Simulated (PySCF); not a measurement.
Run report: C$_{4}$H$_{3}$FO, spin–spin coupling calculation

- system: C$_{4}$H$_{3}$FO, SMILES Fc1ccco1
- method: B3LYP/pcJ-1 indirect spin-spin coupling, non-relativistic, gas phase (PySCF 2.14.0)

The geometry comes from this level: GFN2-xTB. Figures and captions count atoms from 1; the log counts them from 0 in places.

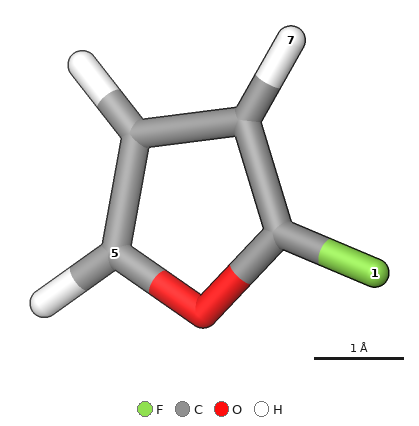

The structure as given in the input (stick view, seen at a tilt; atoms are numbered from 1 in the order of the input). Bond lengths as drawn: C–C 1.36 to 1.42 Å, C–F 1.33 Å, C–H 1.07 Å and C–O 1.33 to 1.35 Å.

**Results in brief**

```tsv
quantity	value
outcome	converged
total energy	−329.261252 hartree
HOMO	−6.49 eV
LUMO	0.04 eV
dipole moment	1.76 D
hardware	1 CPU thread, shared host
wall time	20 s
peak memory	0.79 GiB
```

**Input**
```
{"job": {"xc": "B3LYP", "basis": "pcJ-1", "kind": "j"}, "charge": 0, "multiplicity": 1}
F      2.418264    -0.656308    -0.006961
C      1.130887    -0.334675    -0.003188
C      0.521416     0.874833    -0.067668
C     -0.866354     0.573157    -0.022310
C     -0.964022    -0.778395     0.064453
O      0.262610    -1.344609     0.076727
H      0.986671     1.834612    -0.136951
H     -1.671693     1.277171    -0.051020
H     -1.804217    -1.439793     0.121739
```

The first line tells a small driver script what to run in PySCF; the rest is the geometry in Å.

Run as:
```bash
OMP_NUM_THREADS=1 python <driver script> task.json out
```

**The program's output**
```
coarse grid: 8376 points
cycle   1  E = -329.1191888910  dE =  1.217e+00  |g| = 6.721e-01  |ddm| = 2.857e+00
cycle   2  E = -329.0279783365  dE =  9.121e-02  |g| = 9.815e-01  |ddm| = 9.261e-01
cycle   3  E = -329.1995015583  dE = -1.715e-01  |g| = 8.665e-02  |ddm| = 5.812e-01
cycle   4  E = -329.2007750109  dE = -1.273e-03  |g| = 5.065e-02  |ddm| = 1.119e-01
cycle   5  E = -329.2013198072  dE = -5.448e-04  |g| = 1.317e-02  |ddm| = 4.290e-02
cycle   6  E = -329.2013523429  dE = -3.254e-05  |g| = 3.945e-03  |ddm| = 1.010e-02
cycle   7  E = -329.2013553614  dE = -3.019e-06  |g| = 9.383e-04  |ddm| = 2.622e-03
final grid: 83760 points
cycle   8  E = -329.2612421170  dE = -1.423e-04  |g| = 7.432e-03  |ddm| = 1.674e-02
cycle   9  E = -329.2612230031  dE =  1.911e-05  |g| = 1.224e-02  |ddm| = 1.120e-02
cycle  10  E = -329.2612510985  dE = -2.810e-05  |g| = 1.635e-03  |ddm| = 8.223e-03
cycle  11  E = -329.2612516122  dE = -5.137e-07  |g| = 7.250e-04  |ddm| = 1.703e-03
cycle  12  E = -329.2612517108  dE = -9.858e-08  |g| = 2.097e-04  |ddm| = 5.244e-04
cycle  13  E = -329.2612517178  dE = -7.065e-09  |g| = 1.313e-05  |ddm| = 1.309e-04
cycle  14  E = -329.2612517178  dE = -1.216e-11  |g| = 1.049e-05  |ddm| = 1.411e-05
```

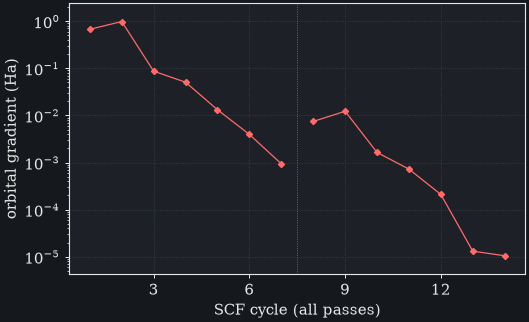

Convergence of the self-consistent field: orbital gradient against the SCF cycle. The dotted line marks the change from a coarse to the final integration grid. The first 7 cycles use a coarse grid, the final grid takes over at cycle 8, and the field converges after 14 cycles in all.

```
converged SCF energy = -329.2612517178

Indirect spin-spin couplings (Hz)
  i      j    bonds     total        FC       PSO       DSO        SD
  0 F    1 C    1   -353.666  -337.590   -16.156     1.024    -0.943
  0 F    2 C    2     10.814    25.826   -21.672    -0.270     6.929
  0 F    3 C    3     -2.096     2.412    -1.483    -0.448    -2.577
  0 F    4 C    3      0.172     4.131    -8.229    -0.527     4.797
  0 F    5 O    2     -8.848   -28.152    20.052     0.071    -0.819
  0 F    6 H    3     -7.792    -3.992    -2.507    -0.760    -0.533
  0 F    7 H    4      2.733     3.427     1.042    -1.777     0.041
  0 F    8 H    4     -1.927    -0.107    -0.122    -1.892     0.194
  1 C    2 C    1    105.717   109.297    -6.857     0.357     2.920
  1 C    3 C    2      7.152     7.730     0.149     0.056    -0.783
  1 C    4 C    2     12.707     9.135     0.743     0.019     2.810
  1 C    5 O    1     18.822    11.490     7.910    -0.181    -0.397
  1 C    6 H    2      5.005     6.138    -0.877    -0.241    -0.014
  1 C    7 H    3     11.067    11.241     0.428    -0.501    -0.101
  1 C    8 H    3     10.754    10.452     0.756    -0.632     0.178
  2 C    3 C    1     58.059    61.832    -4.624     0.250     0.601
  2 C    4 C    2     -1.569    -0.983     0.002     0.000    -0.589
  2 C    5 O    2     -2.615    -3.193     1.044     0.022    -0.487
  2 C    6 H    1    188.296   186.447     0.400     0.960     0.489
  2 C    7 H    2      4.251     4.920    -0.333    -0.383     0.048
  2 C    8 H    3      4.687     4.903     0.452    -0.629    -0.039
  3 C    4 C    1     76.189    81.490    -8.375     0.255     2.819
  3 C    5 O    2      1.479     0.604     1.599     0.020    -0.744
  3 C    6 H    2      3.400     4.034    -0.278    -0.411     0.054
  3 C    7 H    1    184.044   182.428     0.268     0.880     0.468
  3 C    8 H    2     11.552    12.621    -0.545    -0.543     0.018
  4 C    5 O    1     23.826    17.679     6.298    -0.138    -0.013
  4 C    6 H    3      8.532     8.684     0.533    -0.607    -0.077
  4 C    7 H    2      9.977    11.443    -1.007    -0.421    -0.038
  4 C    8 H    1    214.768   213.417    -0.210     1.018     0.544
  5 O    6 H    3     -2.099    -2.205    -0.211     0.359    -0.041
  5 O    7 H    3     -2.135    -2.394    -0.037     0.351    -0.055
  5 O    8 H    2    -22.216   -23.132     0.653     0.158     0.105
  6 H    7 H    3      4.265     4.407     0.901    -1.061     0.018
  6 H    8 H    4      0.859     1.041     2.194    -2.342    -0.034
  7 H    8 H    3      2.620     3.083     1.028    -1.290    -0.201
```

Hardware: one thread of AMD EPYC 7B13. The machine was shared with other jobs.
